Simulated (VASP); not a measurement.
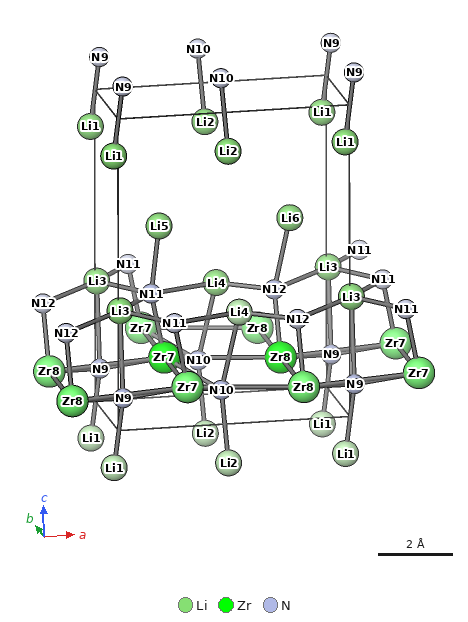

Figure 1. The input geometry (ball-and-stick view of the cell of the calculation, seen slightly off an axis; neighbours outside the cell are drawn fainter; atoms are numbered from 1 in the order of the input). An atom can appear more than once, as a periodic image.

**Geometry relaxation of Li$_{3}$ZrN$_{2}$ (part 1 of 7)**

System: Li$_{3}$ZrN$_{2}$ (12 atoms in the cell).
Method: Kohn-Sham DFT of a periodic cell, PBE, VASP PAW PBE potentials, recommended (VASP 6.6.1).

The structure was built on a prototype by a generator; it need not be a known phase. The run did not end well.

INCAR:
```
SYSTEM = Li3ZrN2
ALGO     = Fast           ! electronic algorithm
EDIFF    = 1E-5           ! SCF threshold, eV
EDIFFG   = -0.03          ! ionic threshold
ENCUT    = 520            ! plane-wave cutoff, eV
GGA      = PE             ! functional
IBRION   = 2              ! ionic algorithm
ISIF     = 3              ! what is computed and relaxed
ISMEAR   = 0              ! smearing method
ISYM     = 0            
KPAR     = 4            
LASPH    = .True.         ! aspherical terms in the spheres
LCHARG   = .False.        ! write CHGCAR
LREAL    = Auto         
LWAVE    = .False.        ! write WAVECAR
NELM     = 80             ! most SCF steps
NSW      = 110            ! ionic steps
PREC     = Normal         ! precision mode
SIGMA    = 0.15           ! smearing width, eV
```

KPOINTS:
```
k-points
0
Gamma
  4 7 3
  0 0 0
```

POSCAR:
```
Li3ZrN2
1.0
    6.3988550100     -0.0028105900      0.0263453300
   -0.0014053000      3.1407951400      0.0118449000
    0.0358143200      0.0322043500      8.7286641800
Li Zr N
6 2 4
Direct
    0.9811857400      0.9968144300      0.8821604600
    0.4759207000      0.9996783100      0.8747141700
    0.0114019400      0.0365759600      0.3807804700
    0.5136228700      0.9026522600      0.3660187900
    0.2241077400      0.4703849500      0.6016915800
    0.7963952600      0.5407340100      0.5956506400
    0.2535132800      0.5433111500      0.1716808800
    0.7511086500      0.4906486200      0.1544682000
    0.0142229900      0.9405291000      0.1088832100
    0.4460701800      0.0079560000      0.1097564500
    0.1937316800      0.5068214300      0.3827138200
    0.7361997500      0.6159306300      0.3614578900
```

Machine: 4 threads of AMD EPYC (Zen 3), 360 GiB of memory available, shared host.

Run as:
```bash
cat potpaw_PBE.64/Li_sv/POTCAR potpaw_PBE.64/Zr_sv/POTCAR potpaw_PBE.64/N/POTCAR > POTCAR
mpirun -np 4 vasp_std > vasp.out
```

OSZICAR:
```
N       E                     dE             d eps       ncg     rms          rms(c)
DAV:   1     0.629399499975E+03    0.62940E+03   -0.29613E+04  3268   0.169E+03
DAV:   2     0.147822940848E+01   -0.62792E+03   -0.60347E+03  3756   0.473E+02
DAV:   3    -0.766170145931E+02   -0.78095E+02   -0.76953E+02  4702   0.135E+02
DAV:   4    -0.863317548994E+02   -0.97147E+01   -0.96514E+01  5776   0.478E+01
DAV:   5    -0.876631311070E+02   -0.13314E+01   -0.13310E+01  5098   0.121E+01    0.460E+01
RMM:   6    -0.680752956248E+02    0.19588E+02   -0.85813E+01  3874   0.321E+01    0.184E+01
RMM:   7    -0.682378883782E+02   -0.16259E+00   -0.11000E+01  4635   0.149E+01    0.999E+00
RMM:   8    -0.682938457481E+02   -0.55957E-01   -0.42907E+00  4895   0.703E+00    0.295E+00
RMM:   9    -0.682075958043E+02    0.86250E-01   -0.98390E-01  5123   0.510E+00    0.118E+00
RMM:  10    -0.682399048461E+02   -0.32309E-01   -0.58612E-01  5494   0.338E+00    0.613E-01
RMM:  11    -0.682646287056E+02   -0.24724E-01   -0.27915E-01  5247   0.288E+00    0.388E-01
RMM:  12    -0.682887294400E+02   -0.24101E-01   -0.25346E-01  5356   0.253E+00    0.188E-01
RMM:  13    -0.683016016736E+02   -0.12872E-01   -0.14391E-01  5468   0.231E+00    0.793E-02
RMM:  14    -0.683156397129E+02   -0.14038E-01   -0.15370E-01  5263   0.214E+00    0.628E-02
RMM:  15    -0.683241103218E+02   -0.84706E-02   -0.96589E-02  5228   0.202E+00    0.438E-02
RMM:  16    -0.683339544694E+02   -0.98441E-02   -0.10980E-01  5078   0.191E+00    0.427E-02
RMM:  17    -0.683403257035E+02   -0.63712E-02   -0.74027E-02  5028   0.182E+00    0.237E-02
RMM:  18    -0.683477427558E+02   -0.74171E-02   -0.83930E-02  4924   0.173E+00    0.291E-02
RMM:  19    -0.683528219187E+02   -0.50792E-02   -0.59548E-02  4853   0.165E+00    0.229E-02
RMM:  20    -0.683588995347E+02   -0.60776E-02   -0.68467E-02  4902   0.158E+00    0.131E-01
RMM:  21    -0.683629863299E+02   -0.40868E-02   -0.49315E-02  4863   0.150E+00    0.103E-01
RMM:  22    -0.683677819499E+02   -0.47956E-02   -0.55527E-02  4773   0.143E+00    0.122E-01
RMM:  23    -0.683712402509E+02   -0.34583E-02   -0.41403E-02  4822   0.137E+00    0.132E-01
RMM:  24    -0.683751545176E+02   -0.39143E-02   -0.45646E-02  4720   0.131E+00    0.161E-01
RMM:  25    -0.683780185840E+02   -0.28641E-02   -0.34884E-02  4720   0.125E+00    0.161E-01
RMM:  26    -0.683812550466E+02   -0.32365E-02   -0.37818E-02  4612   0.119E+00    0.191E-01
RMM:  27    -0.683837034006E+02   -0.24484E-02   -0.29619E-02  4615   0.114E+00    0.211E-01
RMM:  28    -0.683862924069E+02   -0.25890E-02   -0.31121E-02  4605   0.109E+00    0.219E-01
RMM:  29    -0.683883104018E+02   -0.20180E-02   -0.24869E-02  4567   0.104E+00    0.230E-01
RMM:  30    -0.683904554651E+02   -0.21451E-02   -0.25811E-02  4553   0.993E-01    0.249E-01
RMM:  31    -0.683920989527E+02   -0.16435E-02   -0.20881E-02  4578   0.950E-01    0.247E-01
RMM:  32    -0.683938498935E+02   -0.17509E-02   -0.21478E-02  4509   0.906E-01    0.258E-01
RMM:  33    -0.683952560237E+02   -0.14061E-02   -0.17696E-02  4506   0.866E-01    0.269E-01
RMM:  34    -0.683966607744E+02   -0.14048E-02   -0.17921E-02  4483   0.830E-01    0.264E-01
RMM:  35    -0.683978296249E+02   -0.11689E-02   -0.14988E-02  4417   0.792E-01    0.269E-01
RMM:  36    -0.683990197524E+02   -0.11901E-02   -0.15071E-02  4452   0.758E-01    0.276E-01
RMM:  37    -0.683999673115E+02   -0.94756E-03   -0.12693E-02  4432   0.728E-01    0.265E-01
RMM:  38    -0.684009662881E+02   -0.99898E-03   -0.12709E-02  4334   0.695E-01    0.273E-01
RMM:  39    -0.684017967139E+02   -0.83043E-03   -0.10858E-02  4308   0.666E-01    0.280E-01
RMM:  40    -0.684026263454E+02   -0.82963E-03   -0.10790E-02  4268   0.638E-01    0.288E-01
RMM:  41    -0.684033225775E+02   -0.69623E-03   -0.93149E-03  4241   0.613E-01    0.294E-01
RMM:  42    -0.684040249607E+02   -0.70238E-03   -0.92159E-03  4100   0.588E-01    0.303E-01
RMM:  43    -0.684046156454E+02   -0.59068E-03   -0.80500E-03  4103   0.566E-01    0.308E-01
RMM:  44    -0.684052070320E+02   -0.59139E-03   -0.79368E-03  4189   0.544E-01    0.314E-01
RMM:  45    -0.684057156349E+02   -0.50860E-03   -0.69990E-03  4161   0.523E-01    0.316E-01
RMM:  46    -0.684062274795E+02   -0.51184E-03   -0.68751E-03  3951   0.503E-01    0.323E-01
RMM:  47    -0.684066685103E+02   -0.44103E-03   -0.61074E-03  3873   0.484E-01    0.328E-01
RMM:  48    -0.684071014179E+02   -0.43291E-03   -0.59622E-03  3966   0.466E-01    0.334E-01
RMM:  49    -0.684074761491E+02   -0.37473E-03   -0.53425E-03  3814   0.449E-01    0.339E-01
RMM:  50    -0.684078427641E+02   -0.36661E-03   -0.52146E-03  3796   0.433E-01    0.344E-01
RMM:  51    -0.684081640115E+02   -0.32125E-03   -0.46987E-03  3924   0.418E-01    0.343E-01
RMM:  52    -0.684084852163E+02   -0.32120E-03   -0.45922E-03  3952   0.403E-01    0.346E-01
RMM:  53    -0.684087741457E+02   -0.28893E-03   -0.41681E-03  3601   0.388E-01    0.351E-01
RMM:  54    -0.684090519865E+02   -0.27784E-03   -0.40648E-03  3613   0.375E-01    0.355E-01
RMM:  55    -0.684093062417E+02   -0.25426E-03   -0.37162E-03  3564   0.362E-01    0.359E-01
RMM:  56    -0.684095166246E+02   -0.21038E-03   -0.36160E-03  4161   0.356E-01    0.343E-01
RMM:  57    -0.684097451039E+02   -0.22848E-03   -0.33086E-03  3807   0.339E-01    0.346E-01
RMM:  58    -0.684099692223E+02   -0.22412E-03   -0.32214E-03  3772   0.327E-01    0.352E-01
RMM:  59    -0.684101666747E+02   -0.19745E-03   -0.29784E-03  3831   0.317E-01    0.352E-01
RMM:  60    -0.684103634403E+02   -0.19677E-03   -0.28959E-03  3386   0.305E-01    0.357E-01
RMM:  61    -0.684105291283E+02   -0.16569E-03   -0.26789E-03  3742   0.297E-01    0.354E-01
RMM:  62    -0.684106963906E+02   -0.16726E-03   -0.26121E-03  3735   0.287E-01    0.356E-01
RMM:  63    -0.684108517586E+02   -0.15537E-03   -0.24065E-03  3723   0.278E-01    0.356E-01
RMM:  64    -0.684110027810E+02   -0.15102E-03   -0.23273E-03  3282   0.268E-01    0.359E-01
RMM:  65    -0.684111368518E+02   -0.13407E-03   -0.21504E-03  3274   0.260E-01    0.362E-01
RMM:  66    -0.684112675977E+02   -0.13075E-03   -0.20866E-03  3548   0.253E-01    0.369E-01
RMM:  67    -0.684113904283E+02   -0.12283E-03   -0.19372E-03  3136   0.245E-01    0.372E-01
RMM:  68    -0.684115089209E+02   -0.11849E-03   -0.18779E-03  3157   0.238E-01    0.374E-01
RMM:  69    -0.684116169690E+02   -0.10805E-03   -0.17583E-03  3232   0.231E-01    0.376E-01
RMM:  70    -0.684117228182E+02   -0.10585E-03   -0.17036E-03  3144   0.224E-01    0.378E-01
RMM:  71    -0.684117914806E+02   -0.68662E-04   -0.16415E-03  4099   0.229E-01    0.347E-01
RMM:  72    -0.684118995623E+02   -0.10808E-03   -0.15559E-03  3696   0.215E-01    0.341E-01
RMM:  73    -0.684119957533E+02   -0.96191E-04   -0.14472E-03  3756   0.207E-01    0.336E-01
RMM:  74    -0.684120877494E+02   -0.91996E-04   -0.14085E-03  3661   0.201E-01    0.331E-01
RMM:  75    -0.684121688326E+02   -0.81083E-04   -0.13136E-03  3252   0.192E-01    0.332E-01
RMM:  76    -0.684122148317E+02   -0.45999E-04   -0.13131E-03  4113   0.196E-01    0.338E-01
RMM:  77    -0.684122782710E+02   -0.63439E-04   -0.12382E-03  3362   0.184E-01    0.347E-01
RMM:  78    -0.684123358443E+02   -0.57573E-04   -0.11831E-03  3772   0.180E-01    0.356E-01
RMM:  79    -0.684123982832E+02   -0.62439E-04   -0.11518E-03  3504   0.175E-01    0.364E-01
RMM:  80    -0.684124541028E+02   -0.55820E-04   -0.10925E-03  3662   0.171E-01
   1 F= -.68412454E+02 E0= -.68394468E+02  d E =-.684125E+02
       N       E                     dE             d eps       ncg     rms          rms(c)
DAV:   1    -0.669928020459E+02    0.14196E+01   -0.81428E+02  3268   0.174E+02    0.207E+01
RMM:   2    -0.690017508211E+02   -0.20089E+01   -0.31148E+01  4152   0.336E+01    0.117E+01
RMM:   3    -0.693163859870E+02   -0.31464E+00   -0.65143E+00  4844   0.147E+01    0.602E+00
RMM:   4    -0.693670331034E+02   -0.50647E-01   -0.31053E+00  5253   0.808E+00    0.328E+00
RMM:   5    -0.693462911196E+02    0.20742E-01   -0.54767E-01  5562   0.473E+00    0.133E+00
RMM:   6    -0.693768962546E+02   -0.30605E-01   -0.40789E-01  5521   0.351E+00    0.684E-01
RMM:   7    -0.693894141569E+02   -0.12518E-01   -0.20797E-01  5630   0.295E+00    0.276E-01
RMM:   8    -0.694087515618E+02   -0.19337E-01   -0.21923E-01  5539   0.260E+00    0.174E-01
RMM:   9    -0.694198823614E+02   -0.11131E-01   -0.12815E-01  5351   0.239E+00    0.949E-02
RMM:  10    -0.694331319097E+02   -0.13250E-01   -0.14748E-01  5357   0.222E+00    0.873E-02
RMM:  11    -0.694410519529E+02   -0.79200E-02   -0.92410E-02  5253   0.208E+00    0.565E-02
RMM:  12    -0.694505795899E+02   -0.95276E-02   -0.10785E-01  5176   0.196E+00    0.446E-02
RMM:  13    -0.694565531142E+02   -0.59735E-02   -0.70554E-02  5006   0.185E+00    0.429E-02
RMM:  14    -0.694637772040E+02   -0.72241E-02   -0.82708E-02  4938   0.175E+00    0.862E-02
RMM:  15    -0.694684403943E+02   -0.46632E-02   -0.56234E-02  4937   0.166E+00    0.110E-01
RMM:  16    -0.694740271489E+02   -0.55868E-02   -0.65115E-02  4937   0.158E+00    0.135E-01
RMM:  17    -0.694777147946E+02   -0.36876E-02   -0.45386E-02  4932   0.150E+00    0.145E-01
RMM:  18    -0.694820964213E+02   -0.43816E-02   -0.51994E-02  4905   0.143E+00    0.171E-01
RMM:  19    -0.694850762168E+02   -0.29798E-02   -0.37290E-02  4912   0.136E+00    0.178E-01
RMM:  20    -0.694885756324E+02   -0.34994E-02   -0.42192E-02  4901   0.129E+00    0.199E-01
RMM:  21    -0.694910003035E+02   -0.24247E-02   -0.31015E-02  4862   0.123E+00    0.213E-01
RMM:  22    -0.694938114385E+02   -0.28111E-02   -0.34545E-02  4804   0.117E+00    0.231E-01
RMM:  23    -0.694958108430E+02   -0.19994E-02   -0.25989E-02  4841   0.112E+00    0.241E-01
RMM:  24    -0.694981290706E+02   -0.23182E-02   -0.28639E-02  4823   0.106E+00    0.247E-01
RMM:  25    -0.694997894236E+02   -0.16604E-02   -0.21913E-02  4773   0.102E+00    0.255E-01
RMM:  26    -0.695016542335E+02   -0.18648E-02   -0.23826E-02  4750   0.972E-01    0.271E-01
RMM:  27    -0.695030718546E+02   -0.14176E-02   -0.18506E-02  4767   0.930E-01    0.266E-01
RMM:  28    -0.695046500048E+02   -0.15782E-02   -0.20264E-02  4663   0.890E-01    0.278E-01
RMM:  29    -0.695057969894E+02   -0.11470E-02   -0.15818E-02  4664   0.852E-01    0.287E-01
RMM:  30    -0.695071300210E+02   -0.13330E-02   -0.17197E-02  4605   0.817E-01    0.292E-01
RMM:  31    -0.695080915137E+02   -0.96149E-03   -0.13576E-02  4502   0.784E-01    0.302E-01
RMM:  32    -0.695091817138E+02   -0.10902E-02   -0.14650E-02  4450   0.753E-01    0.313E-01
RMM:  33    -0.695099940881E+02   -0.81237E-03   -0.11770E-02  4393   0.724E-01    0.322E-01
RMM:  34    -0.695109102919E+02   -0.91620E-03   -0.12567E-02  4353   0.696E-01    0.332E-01
RMM:  35    -0.695116103297E+02   -0.70004E-03   -0.10239E-02  4295   0.670E-01    0.338E-01
RMM:  36    -0.695123841503E+02   -0.77382E-03   -0.10855E-02  4263   0.645E-01    0.347E-01
RMM:  37    -0.695129800859E+02   -0.59594E-03   -0.89590E-03  4232   0.621E-01    0.353E-01
RMM:  38    -0.695136370578E+02   -0.65697E-03   -0.94254E-03  4140   0.599E-01    0.361E-01
RMM:  39    -0.695141518314E+02   -0.51477E-03   -0.78593E-03  4066   0.577E-01    0.367E-01
RMM:  40    -0.695147251900E+02   -0.57336E-03   -0.82410E-03  4165   0.557E-01    0.373E-01
RMM:  41    -0.695151793168E+02   -0.45413E-03   -0.68934E-03  3989   0.537E-01    0.376E-01
RMM:  42    -0.695156928598E+02   -0.51354E-03   -0.72532E-03  4103   0.519E-01    0.379E-01
RMM:  43    -0.695160807501E+02   -0.38789E-03   -0.60605E-03  4009   0.501E-01    0.382E-01
RMM:  44    -0.695165002276E+02   -0.41948E-03   -0.63853E-03  3873   0.484E-01    0.388E-01
RMM:  45    -0.695168273229E+02   -0.32710E-03   -0.53852E-03  3880   0.468E-01    0.393E-01
RMM:  46    -0.695172052051E+02   -0.37788E-03   -0.57277E-03  3906   0.452E-01    0.398E-01
RMM:  47    -0.695174762498E+02   -0.27104E-03   -0.48109E-03  3964   0.438E-01    0.404E-01
RMM:  48    -0.695177785934E+02   -0.30234E-03   -0.50084E-03  3853   0.423E-01    0.411E-01
RMM:  49    -0.695180350905E+02   -0.25650E-03   -0.42700E-03  3698   0.409E-01    0.414E-01
RMM:  50    -0.695183111546E+02   -0.27606E-03   -0.44543E-03  3717   0.397E-01    0.418E-01
RMM:  51    -0.695185385617E+02   -0.22741E-03   -0.39374E-03  3720   0.384E-01    0.422E-01
RMM:  52    -0.695188318784E+02   -0.29332E-03   -0.39862E-03  3889   0.373E-01    0.419E-01
RMM:  53    -0.695190473184E+02   -0.21544E-03   -0.33921E-03  4078   0.361E-01    0.419E-01
RMM:  54    -0.695192909705E+02   -0.24365E-03   -0.35925E-03  3898   0.350E-01    0.420E-01
RMM:  55    -0.695194767011E+02   -0.18573E-03   -0.30523E-03  3912   0.339E-01    0.422E-01
RMM:  56    -0.695196688807E+02   -0.19218E-03   -0.32445E-03  3689   0.329E-01    0.426E-01
RMM:  57    -0.695198872545E+02   -0.21837E-03   -0.27831E-03  4141   0.326E-01    0.423E-01
RMM:  58    -0.695200950722E+02   -0.20782E-03   -0.29341E-03  3998   0.312E-01    0.421E-01
RMM:  59    -0.695202285678E+02   -0.13350E-03   -0.25065E-03  3887   0.301E-01    0.422E-01
RMM:  60    -0.695203376640E+02   -0.10910E-03   -0.26743E-03  3831   0.293E-01    0.431E-01
RMM:  61    -0.695204340632E+02   -0.96399E-04   -0.22977E-03  4015   0.285E-01    0.436E-01
RMM:  62    -0.695208473434E+02   -0.41328E-03   -0.24224E-03  4134   0.288E-01    0.398E-01
RMM:  63    -0.695209962600E+02   -0.14892E-03   -0.20631E-03  3912   0.273E-01    0.394E-01
RMM:  64    -0.695212032049E+02   -0.20694E-03   -0.21762E-03  4046   0.265E-01    0.384E-01
RMM:  65    -0.695213299313E+02   -0.12673E-03   -0.18964E-03  3941   0.255E-01    0.382E-01
RMM:  66    -0.695214526601E+02   -0.12273E-03   -0.19782E-03  3917   0.246E-01    0.382E-01
RMM:  67    -0.695217797946E+02   -0.32713E-03   -0.17639E-03  4282   0.258E-01    0.339E-01
RMM:  68    -0.695219016243E+02   -0.12183E-03   -0.18258E-03  3906   0.236E-01    0.341E-01
RMM:  69    -0.695219816945E+02   -0.80070E-04   -0.15603E-03  3959   0.226E-01    0.343E-01
RMM:  70    -0.695221083871E+02   -0.12669E-03   -0.16697E-03  3911   0.220E-01    0.341E-01
RMM:  71    -0.695221838285E+02   -0.75441E-04   -0.14259E-03  3718   0.213E-01    0.342E-01
RMM:  72    -0.695223573615E+02   -0.17353E-03   -0.15475E-03  3944   0.211E-01    0.331E-01
RMM:  73    -0.695224333659E+02   -0.76004E-04   -0.12972E-03  3835   0.205E-01    0.330E-01
RMM:  74    -0.695225129361E+02   -0.79570E-04   -0.14177E-03  3890   0.199E-01    0.329E-01
RMM:  75    -0.695225897616E+02   -0.76826E-04   -0.11935E-03  3835   0.193E-01    0.324E-01
RMM:  76    -0.695226915013E+02   -0.10174E-03   -0.13184E-03  3874   0.188E-01    0.319E-01
RMM:  77    -0.695228334424E+02   -0.14194E-03   -0.10996E-03  4072   0.194E-01    0.308E-01
RMM:  78    -0.695229157654E+02   -0.82323E-04   -0.12671E-03  3624   0.181E-01    0.309E-01
RMM:  79    -0.695229642145E+02   -0.48449E-04   -0.99523E-04  3611   0.174E-01    0.312E-01
RMM:  80    -0.695230288566E+02   -0.64642E-04   -0.11580E-03  3428   0.169E-01
   2 F= -.69523029E+02 E0= -.69501388E+02  d E =-.111057E+01
       N       E                     dE             d eps       ncg     rms          rms(c)
DAV:   1    -0.697653373194E+02   -0.24237E+00   -0.10106E+02  3388   0.616E+01    0.619E+00
RMM:   2    -0.697753141748E+02   -0.99769E-02   -0.20019E+00  3956   0.903E+00    0.276E+00
RMM:   3    -0.697756925229E+02   -0.37835E-03   -0.44054E-01  4779   0.403E+00    0.135E+00
RMM:   4    -0.697644625251E+02    0.11230E-01   -0.18240E-01  5358   0.211E+00    0.720E-01
RMM:   5    -0.697638695067E+02    0.59302E-03   -0.46532E-02  5572   0.123E+00    0.434E-01
RMM:   6    -0.697657401702E+02   -0.18707E-02   -0.23538E-02  5444   0.839E-01    0.170E-01
RMM:   7    -0.697667968593E+02   -0.10567E-02   -0.12371E-02  5441   0.690E-01    0.790E-02
RMM:   8    -0.697677632871E+02   -0.96643E-03   -0.10081E-02  5343   0.590E-01    0.286E-02
RMM:   9    -0.697683819520E+02   -0.61866E-03   -0.68233E-03  5098   0.528E-01    0.168E-02
RMM:  10    -0.697689724775E+02   -0.59053E-03   -0.64493E-03  4900   0.482E-01    0.100E-02
RMM:  11    -0.697693916992E+02   -0.41922E-03   -0.46933E-03  4872   0.447E-01    0.678E-03
RMM:  12    -0.697698070673E+02   -0.41537E-03   -0.46273E-03  4888   0.417E-01    0.587E-03
RMM:  13    -0.697701130777E+02   -0.30601E-03   -0.34826E-03  4814   0.392E-01    0.279E-03
RMM:  14    -0.697704223797E+02   -0.30930E-03   -0.35169E-03  4827   0.369E-01    0.761E-03
RMM:  15    -0.697706569541E+02   -0.23457E-03   -0.27361E-03  4727   0.348E-01    0.136E-02
RMM:  16    -0.697708964313E+02   -0.23948E-03   -0.27564E-03  4621   0.330E-01    0.174E-02
RMM:  17    -0.697710836346E+02   -0.18720E-03   -0.22079E-03  4538   0.314E-01    0.209E-02
RMM:  18    -0.697712740843E+02   -0.19045E-03   -0.22176E-03  4419   0.299E-01    0.240E-02
RMM:  19    -0.697714267126E+02   -0.15263E-03   -0.18112E-03  4394   0.285E-01    0.241E-02
RMM:  20    -0.697715805935E+02   -0.15388E-03   -0.18148E-03  4240   0.273E-01    0.278E-02
RMM:  21    -0.697717060986E+02   -0.12551E-03   -0.15058E-03  4272   0.262E-01    0.297E-02
RMM:  22    -0.697718306453E+02   -0.12455E-03   -0.14905E-03  4173   0.251E-01    0.338E-02
RMM:  23    -0.697719354667E+02   -0.10482E-03   -0.12624E-03  4113   0.241E-01    0.345E-02
RMM:  24    -0.697720399169E+02   -0.10445E-03   -0.12458E-03  4147   0.230E-01    0.358E-02
RMM:  25    -0.697721269878E+02   -0.87071E-04   -0.10563E-03  4082   0.221E-01    0.365E-02
```

Run time: the PBE cell relaxation behind this (12 atoms in its input) was stopped at its time limit after 67 min of wall time on 4 MPI ranks of AMD EPYC 7R43 (Zen 3). The machine was shared with other jobs.
